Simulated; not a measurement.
# Run report: YNH2Cl2 (charge +1), single-point calculation

The run: single-point calculation of YNH2Cl2, charge +1, multiplicity 2. Method and program: CCSD(T)/def2-SVP, UHF, core potentials def2-SVP.

The geometry is that of the parent species in another charge or spin state. The geometry comes from this level: PBE0-D4/def2-TZVP.

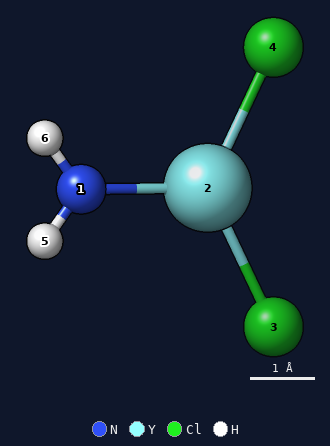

The structure (ball-and-stick view, seen at a tilt; atoms are numbered from 1 in the order of the input). Sticks mark near contacts. Bond lengths as drawn: Cl–Y 2.46 Å, H–N 1.01 Å and N–Y 2.10 Å.

## Input file
```yaml
crystal:
  periodic: [false, false, false]
  atoms:
    - {symbol: "N", position_ang: [-0.241400, 1.188900, 0.003700]}
    - {symbol: "Y", position_ang: [0.175000, -0.870900, -0.001100]}
    - {symbol: Cl, position_ang: [1.758900, -1.668400, 1.709300]}
    - {symbol: Cl, position_ang: [-0.970900, -2.211700, -1.721400]}
    - {symbol: H, position_ang: [0.142100, 1.881300, 0.636900]}
    - {symbol: H, position_ang: [-0.863600, 1.680800, -0.627400]}
basis:
  gaussian:
    orbitals: def2-SVP
correlation:
  method: ccsd_t
  frozen_orbitals: {Cl: 5, H: 0, "N": 1, "Y": 0}
magnetization:
  spin_polarized: true
  initial_magnetization: 1
accuracy: high
total_charge: 1
scf:
  omitted_lower_state_checks: [cluster_reference, increment]
```

Run on 1 thread of AMD EPYC (Zen 5), 16 GiB of memory available, shared host.

Launched with:
```bash
dft run run.yaml --threads 1 --pin off --max-ram 2610MiB --events-out events.jsonl --progress --plain --runs-dir runs
```

## Output
```
Functional definition: HF
  name "HF"
  exchange = exact_x
  correlation = 0
these checks for a lower state are left out or cut short: cluster_reference, increment
1923 factors; integrals over basis functions are off by at most 4.2e-9 eV
mean field evaluation 1: about -27535.7982 eV, gradient 2.6e1 eV
mean field evaluation 2: about -27535.8048 eV, gradient 2.6e1 eV
mean field evaluation 4: about -27540.3914 eV, gradient 2.5e0 eV
mean field evaluation 8: about -27540.5624 eV, gradient 1.9e-1 eV
mean field evaluation 16: about -27537.8109 eV, gradient 2.9e0 eV
mean field -27540.56328406 eV, -1012.0970330248 hartree, gradient 3.3e-8 eV, S^2 0.757348; 1 other end points of the search recorded, 0 dependent functions left out
11 core orbitals not correlated: weight in the atoms' cores, before any rotation towards them, 1.000 or more for the frozen orbitals, at most 0.000 for the correlated occupied ones
reference -27540.56328406 eV, -1012.0970330248 hartree; 16, 15 occupied and 64, 65 virtual orbitals, 1923 factors
second order -15.23859238 eV of doubles, -0.00000000 eV of singles
cycle   1  -16.01315561 eV  change   -7.7e-1 eV  update   9.6e-2
cycle   2  -16.30657362 eV  change   -2.9e-1 eV  update   3.0e-2
cycle   3  -16.41740560 eV  change   -1.1e-1 eV  update   2.0e-2
cycle   4  -16.41779364 eV  change   -3.9e-4 eV  update   6.2e-3
cycle   5  -16.41515238 eV  change    2.6e-3 eV  update   3.6e-3
cycle   6  -16.41522304 eV  change   -7.1e-5 eV  update   2.3e-3
cycle   7  -16.41589742 eV  change   -6.7e-4 eV  update   1.8e-3
cycle   8  -16.41642559 eV  change   -5.3e-4 eV  update   1.1e-3
cycle   9  -16.41644298 eV  change   -1.7e-5 eV  update   5.0e-4
cycle  10  -16.41624780 eV  change    2.0e-4 eV  update   1.2e-4
cycle  11  -16.41624959 eV  change   -1.8e-6 eV  update   5.2e-5
cycle  12  -16.41626902 eV  change   -1.9e-5 eV  update   1.8e-5
cycle  13  -16.41627686 eV  change   -7.8e-6 eV  update   6.9e-6
cycle  14  -16.41627575 eV  change    1.1e-6 eV  update   2.6e-6
cycle  15  -16.41627441 eV  change    1.3e-6 eV  update   1.1e-6
cycle  16  -16.41627421 eV  change    2.0e-7 eV  update   4.8e-7
cycle  17  -16.41627413 eV  change    7.2e-8 eV  update   1.9e-7
cycle  18  -16.41627423 eV  change   -9.1e-8 eV  update   1.2e-7
cycle  19  -16.41627426 eV  change   -3.2e-8 eV  update   8.1e-8
cycle  20  -16.41627427 eV  change   -1.6e-8 eV  update   6.3e-8
cycle  21  -16.41627427 eV  change    3.3e-9 eV  update   4.7e-8
cycle  22  -16.41627425 eV  change    1.9e-8 eV  update   3.4e-8
cycle  23  -16.41627458 eV  change   -3.2e-7 eV  update   9.7e-8
cycle  24  -16.41627461 eV  change   -3.0e-8 eV  update   2.7e-8
cycle  25  -16.41627462 eV  change   -1.5e-8 eV  update   1.2e-8
cycle  26  -16.41627462 eV  change  -2.8e-10 eV  update   8.3e-9
cycle  27  -16.41627462 eV  change   -1.6e-9 eV  update   5.5e-9
cycle  28  -16.41627462 eV  change    1.5e-9 eV  update   3.4e-9
perturbative correction -0.41121847 eV, -0.0151120000 hartree
Total energy: -27557.39077715 eV, -1012.7154319898 hartree
Checks for a lower state left out: cluster_reference, increment
```

## Key numbers

```csv
quantity,value
outcome,converged
total energy,−1012.715432 hartree
SCF energy,−1012.097033 hartree
MP2 energy,−1012.657041 hartree
CCSD energy,−1012.700320 hartree
correlation energy,−0.618399 hartree
(T) correction,−0.015112 hartree
basis functions,91
T1 diagnostic,0.015
⟨S²⟩,0.757
SCF solution under orbital rotations,stable
wall time,41 s
peak memory,1.1 GiB
```
